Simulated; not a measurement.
## GaHSO, from a guessed structure to a relaxed one

Starting from a made-up structure for GaHSO, the aim is the relaxed cell, its shortest contacts and, where a second run follows, its electronic structure.

Calculated with an electronic-structure code; DFT, PBEsol, plane-wave PAW, files of the set soft_1, scalar-relativistic, no spin, cell and ions relaxed at zero pressure; PAW set soft_1.

## Step 1: Starting point

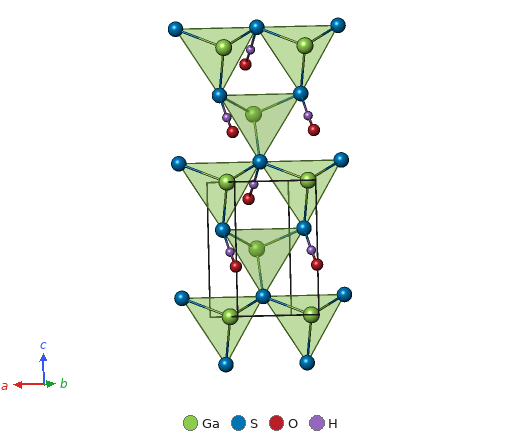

Start, viewed from a free direction; gallium green, sulfur blue, oxygen red, hydrogen purple. 1×1×2 cells are drawn. Some periodic images of atoms are drawn too.

## Step 2: Relaxing cell and atoms

The guessed cell has no reason to be at equilibrium. It is relaxed with the atoms, within the space group of the guess.

The input, input.yaml:

```yaml
crystal:
  lattice:
    - [3.429, 0.0, 0.0]
    - [0.0, 4.832, 0.0]
    - [0.0, 0.0, 5.523]
  atoms:
    - { symbol: Ga, position: [0.5, 0.2743, 0.4993] }
    - { symbol: Ga, position: [0.0, 0.7257, 0.9993] }
    - { symbol: S, position: [0.5, 0.4683, 0.1446] }
    - { symbol: S, position: [0.0, 0.5317, 0.6446] }
    - { symbol: O, position: [0.5, 0.0226, 0.8709] }
    - { symbol: O, position: [0.0, 0.9774, 0.3709] }
    - { symbol: H, position: [0.5, 0.2211, 0.9792] }
    - { symbol: H, position: [0.0, 0.7789, 0.4792] }
kpoints:
  mp_grid: { grid: [8, 6, 5] }
scf:
  occupations: { method: fermi_dirac, width: 0.05 }
hamiltonian:
  xc: pbesol
  pseudopotentials: { kind: paw, paw: { folder: soft_1 }, xc_functional: pbe }
relax:
  f_tol: 0.015
  max_steps: 70
  cell: {}
output:
  forces: true
  stress: true
```

Command:

```sh
$ dft run input.yaml --threads 4 --pin off --max-ram 10240MiB --backend cpu --events-out ev --progress --plain --runs-dir out
```

Numbers of over 12 decimals in the logs are rounded to 6 here.

The log of the run:

```text
Engine: dft, aarch64-unknown-linux-gnu
Pseudopotentials: kind: paw
Pseudopotential: Ga, paw, valence charge 13, recommended cutoff 420 eV (normal), soft_1/Ga.paw
Pseudopotential: S, paw, valence charge 6, recommended cutoff 420 eV (normal), soft_1/S.paw
Pseudopotential: O, paw, valence charge 6, recommended cutoff 420 eV (normal), soft_1/O.paw
Pseudopotential: H, paw, valence charge 1, recommended cutoff 420 eV (normal), soft_1/H.paw
Functional definition: PBEsol
  exchange = pbesol_x
  correlation = pbesol_c
Crystal: 8 atoms, lattice volume = 91.510 Å³
Basis set: ecut = 420 eV, 1777 PW (Γ), exchange–correlation on 48×72×80 points (8 copies of the dense FFT grid, shifted against one another)
Bands: 34, of which v1, the nominal top of the filled ones, is band 26 counted from 1 (25 counted from 0)
Symmetry: 4 space group operations
Space group: Pmn21 (ITA 31), of the structure as read, at distance tolerance 4.5e-5 Å
k-points: 60 of 240 (time reversal used)
Non-local potential: Ga, projectors of the file, l = 0: 2, l = 1: 2, l = 2: 3, l = 3: 1
Non-local potential: S, projectors of the file, l = 0: 2, l = 1: 2, l = 2: 1
Non-local potential: O, projectors of the file, l = 0: 2, l = 1: 2, l = 2: 1
Non-local potential: H, projectors of the file, l = 0: 2, l = 1: 1
PAW form: soft (Blöchl's): semilocal exchange-correlation on the pseudo side does not see the compensation charge
PAW frozen core: Ga, regenerated for the run's functional, and the local potential with it (the file was generated under x = pbe(κ = 0.804, μ = 0.219515), c = pbe(β = 0.066725))
PAW frozen core: S, regenerated for the run's functional, and the local potential with it (the file was generated under x = pbe(κ = 0.804, μ = 0.219515), c = pbe(β = 0.066725))
PAW frozen core: O, regenerated for the run's functional, and the local potential with it (the file was generated under x = pbe(κ = 0.804, μ = 0.219515), c = pbe(β = 0.066725))
PAW one-centre angular grid: Ga, 590 points (default); XC on 64 Gauss nodes
PAW one-centre angular grid: S, 110 points (default); XC on 64 Gauss nodes
PAW one-centre angular grid: O, 110 points (default); XC on 64 Gauss nodes
PAW one-centre angular grid: H, 110 points (default); XC on 64 Gauss nodes
Initial density: superposition of atomic densities (chi_scale 0.1, normalization cell, long waves kept (reshape's long-wave potential 0.08 eV rms))
Initial wavefunctions: pseudopotential atomic-orbital guess
Functional: x = pbesol(κ = 0.804, μ = 0.123457), c = pbesol(β = 0.046)
SCF iter   1: F=—  HF=-10410.927900 eV  |F-HF|=—  |Δ(HF+E_count)|=         —  Δρ=9.65e-2  dr2=6.01e0  ethr=3.10e-3  ⟨swp⟩=7.0  Hψ=10128  notcnv=0  defer=22
preconditioner: auto → Resta (q_TF=auto, 2.483 Å⁻¹)  ε∞=4.0  [insulator: Δε(μ)=1.345 eV  Ē_g=16.153 eV  σ=0.050 eV  W_gap=1.00  n_scr=20 (ndim 8)  ℏωp=28.0 eV  f_vac=0.000  D(μ)=0.00/eV (n_scr^D=0)  ε∞_Penn≈4.0]
SCF iter   2: F=—  HF=-10409.572378 eV  |F-HF|=—  |Δ(HF+E_count)|=    1.36e0  Δρ=4.00e-2  dr2=1.34e0  ethr=3.10e-3  ⟨swp⟩=2.1  Hψ=4271  notcnv=0  defer=180
SCF iter   3: F=—  HF=-10409.133087 eV  |F-HF|=—  |Δ(HF+E_count)|=   4.39e-1  Δρ=1.16e-2  dr2=1.28e-1  ethr=2.59e-3  ⟨swp⟩=2.3  Hψ=3625  notcnv=0  defer=180
SCF iter   4: F=—  HF=-10409.065666 eV  |F-HF|=—  |Δ(HF+E_count)|=   6.74e-2  Δρ=4.62e-3  dr2=2.01e-2  ethr=2.46e-4  ⟨swp⟩=2.7  Hψ=4345  notcnv=0  defer=182
SCF iter   5: F=—  HF=-10409.067498 eV  |F-HF|=—  |Δ(HF+E_count)|=   1.83e-3  Δρ=1.28e-3  dr2=2.07e-3  ethr=3.86e-5  ⟨swp⟩=2.0  Hψ=3590  notcnv=0  defer=182
SCF iter   6: F=—  HF=-10409.067605 eV  |F-HF|=—  |Δ(HF+E_count)|=   1.08e-4  Δρ=2.60e-4  dr2=6.85e-5  ethr=3.99e-6  ⟨swp⟩=2.0  Hψ=3409  notcnv=0  defer=182
SCF iter   7: F=—  HF=-10409.067653 eV  |F-HF|=—  |Δ(HF+E_count)|=   4.76e-5  Δρ=5.55e-5  dr2=3.42e-6  ethr=1.32e-7  ⟨swp⟩=2.5  Hψ=3495  notcnv=0  defer=182
SCF iter   8: F=-10409.067656 eV  HF=-10409.067656 eV  |F-HF|=8.93e-8  |Δ(HF+E_count)|=   3.14e-6  Δρ=1.14e-5  dr2=9.91e-8  ethr=1.92e-10  ⟨swp⟩=4.5  Hψ=8954  notcnv=0
SCF 1 converged in 8 iterations: F = -10409.067656 eV  dr2 = 9.91e-8
  greatest PAW one-centre occupation: 0.996 electrons in one spin orbital (limit 2), on the Ga atom at site 0 (counted from 0), in its partial waves of l = 2
relax step   1: F+E_penalty+E_count = -10409.06765594 eV  Δ(F+E_penalty+E_count) = +0.000e0 eV  max|allowed force component| = 3.546e0 eV/Å  Δτ_max = 0.0000 Å  P = +6.794 GPa  Ω = 91.510 Å³  (8 SCF iters, dr2 threshold 1.00e-7 eV, accepted)
[... from here on, the SCF cycles and remarks between the steps are left out ...]
relax step   2: F+E_penalty+E_count = -10410.49349903 eV  Δ(F+E_penalty+E_count) = -1.426e0 eV  max|allowed force component| = 1.260e0 eV/Å  Δτ_max = 0.1949 Å  P = +4.621 GPa  Ω = 88.330 Å³  energy of the carried Pulay correction = +4.963e-3 eV  (7 SCF iters, dr2 threshold 8.00e-7 eV, accepted)
relax step   3: F+E_penalty+E_count = -10410.88214844 eV  Δ(F+E_penalty+E_count) = -3.886e-1 eV  max|allowed force component| = 8.525e-1 eV/Å  Δτ_max = 0.0961 Å  P = +0.908 GPa  Ω = 89.480 Å³  energy of the carried Pulay correction = +3.148e-3 eV  (7 SCF iters, dr2 threshold 8.00e-7 eV, accepted)
[...]
relax step  20: F+E_penalty+E_count = -10411.73757371 eV  Δ(F+E_penalty+E_count) = -9.679e-3 eV  max|allowed force component| = 5.642e-2 eV/Å  Δτ_max = 0.0183 Å  P = +0.004 GPa  Ω = 105.548 Å³  energy of the carried Pulay correction = -2.000e-2 eV  (6 SCF iters, dr2 threshold 8.00e-7 eV, accepted)
relax step  21: F+E_penalty+E_count = -10411.73793132 eV  Δ(F+E_penalty+E_count) = -3.576e-4 eV  max|allowed force component| = 5.409e-2 eV/Å  Δτ_max = 0.0245 Å  P = +0.141 GPa  Ω = 105.453 Å³  energy of the carried Pulay correction = -1.987e-2 eV  (6 SCF iters, dr2 threshold 1.99e-7 eV, accepted)
relax step  22: F+E_penalty+E_count = -10411.73911727 eV  Δ(F+E_penalty+E_count) = -1.186e-3 eV  max|allowed force component| = 7.357e-3 eV/Å  Δτ_max = 0.0110 Å  P = +0.029 GPa  Ω = 105.479 Å³  energy of the carried Pulay correction = -1.991e-2 eV  (5 SCF iters, dr2 threshold 5.31e-7 eV, accepted)
relax step  23: F+E_penalty+E_count = -10411.89677794 eV  Δ(F+E_penalty+E_count) = -1.577e-1 eV  max|allowed force component| = 5.756e-3 eV/Å  Δτ_max = 0.0000 Å  P = +1.713 GPa  Ω = 105.479 Å³  stress off target by 3.92e0 GPa  SCF on the basis re-selected at this cell (its energy is not comparable with the rows above)  (9 SCF iters)
relax step  24: F+E_penalty+E_count = -10411.92113218 eV  Δ(F+E_penalty+E_count) = -2.435e-2 eV  max|allowed force component| = 7.897e-2 eV/Å  Δτ_max = 0.0161 Å  P = +0.607 GPa  Ω = 107.348 Å³  energy of the carried Pulay correction = -2.561e-3 eV  (6 SCF iters, dr2 threshold 8.00e-7 eV, accepted)
relax step  25: F+E_penalty+E_count = -10411.92574176 eV  Δ(F+E_penalty+E_count) = -4.610e-3 eV  max|allowed force component| = 3.578e-2 eV/Å  Δτ_max = 0.0291 Å  P = +0.072 GPa  Ω = 109.063 Å³  energy of the carried Pulay correction = -5.267e-3 eV  (6 SCF iters, dr2 threshold 8.00e-7 eV, accepted)
relax step  26: F+E_penalty+E_count = -10411.92627311 eV  Δ(F+E_penalty+E_count) = -5.314e-4 eV  max|allowed force component| = 1.267e-2 eV/Å  Δτ_max = 0.0112 Å  P = -0.038 GPa  Ω = 109.304 Å³  energy of the carried Pulay correction = -5.654e-3 eV  (5 SCF iters, dr2 threshold 4.75e-7 eV, accepted)
relax step  27: F+E_penalty+E_count = -10411.92664548 eV  Δ(F+E_penalty+E_count) = -3.724e-4 eV  max|allowed force component| = 3.503e-3 eV/Å  Δτ_max = 0.0063 Å  P = +0.016 GPa  Ω = 109.197 Å³  energy of the carried Pulay correction = -5.418e-3 eV  (7 SCF iters, dr2 threshold 6.66e-9 eV, accepted)
relax step  28: F+E_penalty+E_count = -10411.93255678 eV  Δ(F+E_penalty+E_count) = -5.911e-3 eV  max|allowed force component| = 4.459e-3 eV/Å  Δτ_max = 0.0000 Å  P = +0.022 GPa  Ω = 109.197 Å³  stress off target by 8.55e-2 GPa  SCF on the basis re-selected at this cell (its energy is not comparable with the rows above)  (8 SCF iters)
relax step  29: F+E_penalty+E_count = -10411.93255092 eV  Δ(F+E_penalty+E_count) = +5.862e-6 eV  max|allowed force component| = 5.106e-3 eV/Å  Δτ_max = 0.0025 Å  P = +0.023 GPa  Ω = 109.225 Å³  energy of the carried Pulay correction = -1.997e-5 eV  (5 SCF iters, dr2 threshold 1.83e-8 eV, accepted)
relax step  30: F+E_penalty+E_count = -10411.93257475 eV  Δ(F+E_penalty+E_count) = -2.384e-5 eV  max|allowed force component| = 5.092e-3 eV/Å  Δτ_max = 0.0000 Å  P = +0.023 GPa  Ω = 109.225 Å³  stress off target by 4.31e-2 GPa  SCF on the basis re-selected at this cell (its energy is not comparable with the rows above)  (6 SCF iters)
basis re-selected at this cell: Δ(F+E_penalty+E_count) = -2.384e-5 eV, ΔP = -0.000 GPa vs the last step (what re-selecting the basis moved, of the pressure what is left beyond the Pulay correction that the steps carried, after the strain that the cell walked since its last selection, with what the two solves' SCF thresholds leave and, on support functions, any second-order correction that the steps lacked; it is no m [...]
SCF converged after 6 iterations
Free energy (F): -10411.932575 eV
Harris-Foulkes:  -10411.932575 eV  (|F-HF|=1.09e-11)
Internal energy: -10411.932573 eV  (E = F + TS)
E sigma→0 (E₀):  -10411.932574 eV
Entropy (-TS):   -0.000002 eV (-0.000 meV/atom)
Fermi energy:    6.482086 eV
--- Per-component energies (eV) ---
  E_band       = -229.932851
  E_kinetic    = 798.628060
  E_local      = -4941.911273  (includes V_loc(G=0)·N_el)
  E_nonlocal   = -0.021525
  E_hartree    = 2667.077303
  E_xc         = -457.644519
  E_vxc        = -477.992363  (∫ρ·V_xc dr)
  E_paw        = -5416.132156  (= ΣΔE_a)
  E_vpaw       = -942.789498  (= ΣTr[D̂ρ^β])
  E_aug_tail   = -0.000626  (compensation charges beyond the density's cutoff)
  E_ewald      = -3063.848270
  E_core_change = 1.920433  (= ΣΔE_core)
  E_smearing   = -0.000002  (= −TS)
  E_closure    = -0.000000  (closes the sum)
  Σ components = -10411.932575   (vs F -10411.932575, Δ=0.00e0)
--- Forces (eV/Å), atoms counted from 1 ---
  atom   1  Ga     0.00000000    -0.00409654     0.00401304
  atom   2  Ga     0.00000000     0.00409654     0.00401304
  atom   3  S      0.00000000    -0.00344670    -0.00509132
  atom   4  S      0.00000000     0.00344670    -0.00509132
  atom   5  O      0.00000000    -0.00235726     0.00072196
  atom   6  O      0.00000000     0.00235726     0.00072196
  atom   7  H      0.00000000     0.00131964     0.00035787
  atom   8  H      0.00000000    -0.00131964     0.00035787
  max |Σ_I F_I| component: 3.10e-6 eV/Å
--- Stress (GPa, compression-positive) ---
        0.005364       0.000000       0.000000
        0.000000       0.020447       0.000000
        0.000000       0.000000       0.043114
  P = ⅓ Tr σ = 0.0230 GPa (0.230 kbar)
--- Relaxed structure (27 steps of the walk, 27 accepted, 3 SCFs on fresh bases) ---
  F+E_penalty+E_count = -10411.93257475 eV   max|allowed force component| = 5.092e-3 eV/Å   (the final SCF, on the basis selected at the relaxed cell)
  cell:  # Å, volume = 109.2255 Å³
    - [3.202013, 0.0, 0.0]
    - [0.0, 5.961153, 0.0]
    - [0.0, 0.0, 5.722300]
  atoms:
    - { symbol: Ga, position: [0.5, 0.366515, 0.446836] }
    - { symbol: Ga, position: [0, 0.633485, 0.946836] }
    - { symbol: S, position: [0.5, 0.355823, 0.044482] }
    - { symbol: S, position: [0, 0.644177, 0.544482] }
    - { symbol: O, position: [0.5, -0.176753, 1.014704] }
    - { symbol: O, position: [0, 1.176753, 0.514704] }
    - { symbol: H, position: [0.5, -0.012135, 0.987979] }
    - { symbol: H, position: [0, 1.012135, 0.487979] }
```

Run time: 1.9 min. Hardware: 4 threads of Arm Neoverse V2, shared host; peak memory 0.47 GiB.

Step by step (22 of 30):

```
step  energy less that of the first step (eV)  largest force component (eV/Å)  pressure (GPa)  volume (Å³)
   1                                   0.0000                          3.5464            6.79        91.51
   2                                  -1.4258                          1.2597            4.62        88.33
   4                                  -1.8876                          0.8393           -0.53        90.91
   5                                  -1.9249                          1.3734            2.29        91.81
   7                                  -2.0428                          0.1538           -0.38        94.52
   8                                  -2.0688                          0.1700           -0.08        94.74
   9                                  -2.1383                          0.5813            1.63        97.27
  11                                  -2.2291                          0.2871            1.61       104.25
  12                                  -2.2582                          0.3171           -0.40       108.39
  13                                  -2.3041                          0.1167           -0.37       109.10
  15                                  -2.4597                          0.7541           -4.31       112.80
  16                                  -2.4871                          1.4861           -1.77       108.83
  18                                  -2.6236                          1.1009            1.99       105.03
  19                                  -2.6602                          0.2785           -0.19       105.64
  20                                  -2.6699                          0.0564            0.00       105.55
  22                                  -2.6715                          0.0074            0.03       105.48
 23*                                  -2.8291                          0.0058            1.71       105.48
  24                                  -2.8535                          0.0790            0.61       107.35
  26                                  -2.8586                          0.0127           -0.04       109.30
  27                                  -2.8590                          0.0035            0.02       109.20
  29                                  -2.8649                          0.0051            0.02       109.23
 30*                                  -2.8649                          0.0051            0.02       109.23
```

Relaxation steps marked * repeat the geometry before them on a plane-wave basis chosen anew for their cell, so energy and pressure can jump there. Other such steps can lie between the rows shown.

Forces are held to the 4 operations that the run works with; a distortion that breaks them can't arise in this run.

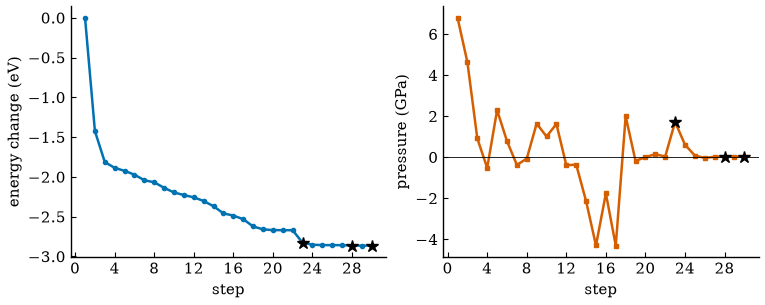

Energy and pressure along the relaxation. Stars mark steps on a basis chosen anew.

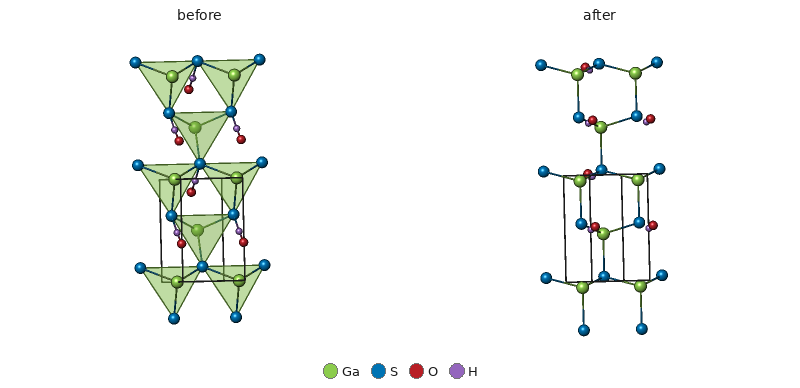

The structure before and after the relaxation, drawn at the same scale.

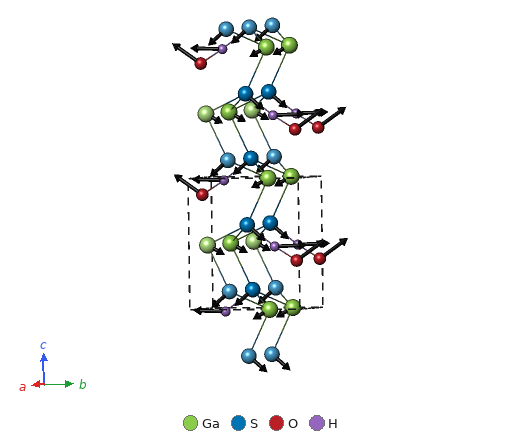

Displacements in the relaxation, scaled, measured against the changing cell; the longest in the cell stands for 1.45 Å. 1×1×2 cells are drawn. Some periodic images of atoms are drawn too.

```csv
cell as run,before,after,change
a (Å),3.429,3.202,-6.6 %
b (Å),4.832,5.961,+23.4 %
c (Å),5.523,5.722,+3.6 %
volume (Å³/atom),11.44,13.65,+19.4 %
```

The atoms that moved most (Å, as changes of fractional coordinates times the final cell):

| atom | dx | dy | dz | length |
| --- | --- | --- | --- | --- |
| O6 | 0.000 | 1.188 | 0.823 | 1.445 |
| O5 | 0.000 | -1.188 | 0.823 | 1.445 |
| H7 | 0.000 | -1.390 | 0.050 | 1.391 |
| H8 | 0.000 | 1.390 | 0.050 | 1.391 |
| S4 | 0.000 | 0.670 | -0.573 | 0.882 |
| S3 | 0.000 | -0.670 | -0.573 | 0.882 |
| Ga1 | 0.000 | 0.550 | -0.300 | 0.626 |
| Ga2 | 0.000 | -0.550 | -0.300 | 0.626 |

The relaxed structure:

```
Ga S O H
1.0
     3.20201    0.00000    0.00000
     0.00000    5.96115    0.00000
     0.00000    0.00000    5.72230
Ga S O H
2 2 2 2
Cartesian
  1.6010 2.1848 2.5569
  0.0000 3.7763 5.4181
  1.6010 2.1211 0.2545
  0.0000 3.8400 3.1157
  1.6010 -1.0537 5.8064
  0.0000 7.0148 2.9453
  1.6010 -0.0723 5.6535
  0.0000 6.0335 2.7924
```

Numbers from this step:

| Quantity | Value |
| --- | --- |
| free energy | -10411.9326 eV |
| Fermi energy | 6.482 eV |
| gap by band count | 0.9500 eV |
| electrons | 52 |
| symmetry operations | 4 |
| pressure | 0.02297 GPa |

The shortest distance of each pair, which need not be the same contact before and after:

| pair | guess (Å) | relaxed (Å) |
| --- | --- | --- |
| H–O | 1.130 | 0.993 |
| Ga–O | 2.345 | 1.998 |
| H–S | 1.504 | 2.217 |
| Ga–S | 2.172 | 2.303 |
| Ga–H | 2.663 | 2.661 |

The relaxation ends with a largest force component of 0.0051 eV/Å and a pressure of 0.02 GPa.

## Step 3: What came out

| Property | Result |
| --- | --- |
| space group, relaxed | Pmn2_1 |
| conventional cell | a = 3.202, b = 5.961, c = 5.722 Å; α = 90.0°, β = 90.0°, γ = 90.0° |
| volume per atom | 13.65 Å³ (guess 11.44) |

In words: GaHSO relaxes to Pmn2_1 with a = 3.202, b = 5.961 and c = 5.722 Å. The guessed volume was 16 % too small. The space group Pmn2_1 was held in the relaxation, so the end point is a stationary structure within it and may be a saddle against distortions or other arrangements. Mesh and cutoff weren't tested. A vector of the cell changed its length by 23 %, so the starting arrangement is largely lost and the mesh was laid for another shape. No dispersion term is used, so weakly bound directions may come out too long. Nothing here tests whether the compound is stable against decomposition.

[Logs are printed without paths, hosts, clocks, repeated set-up lines and the standing remarks that a program may print on its own settings, such as how far it seeks lower states.]

[Hosts, paths, dates, database ids (printed as entryN), source tags and the programs' standing remarks are cut or masked in the printed files.]
